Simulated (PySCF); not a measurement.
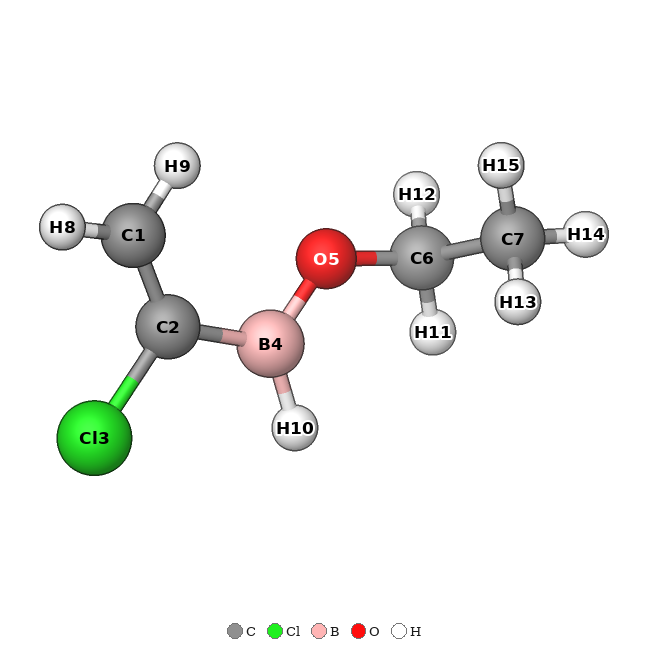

Computed geometry: GFN2-xTB optimisation. No frequency run is at hand to confirm it as a minimum. Method: B3LYP/pcJ-1 indirect spin-spin coupling, non-relativistic, gas phase (PySCF 2.14.0). Isotopes: 11B, 13C, 1H, 17O.

Give the spin–spin coupling constants of these pairs, with the number of bonds between them: C2/B4, B4/H10, B4/O5, C1/B4, B4/C6, B4/H8, B4/H11, B4/H9, B4/H12, B4/C7.

```csv
pair,bonds apart,J (Hz)
"C2, B4",1,88.7
"B4, H10",1,150.3
"B4, O5",1,−11.3
"C1, B4",2,4.3
"B4, C6",2,0.5
"B4, H8",3,6.3
"B4, H11",3,4.4
"B4, H9",3,3.1
"B4, H12",3,4.8
"B4, C7",3,0.5
```

The geometry is semi-empirical. Around B such bond lengths and angles can be off by a tenth of an ångström or more and by several degrees, and values that hang on the shape move with them.

The B3LYP/pcJ-1 indirect spin-spin coupling run behind this (15 atoms in its input) took 78 s on one thread of Arm Neoverse V1, with a peak memory of 1.1 GiB. The host was shared with other jobs.
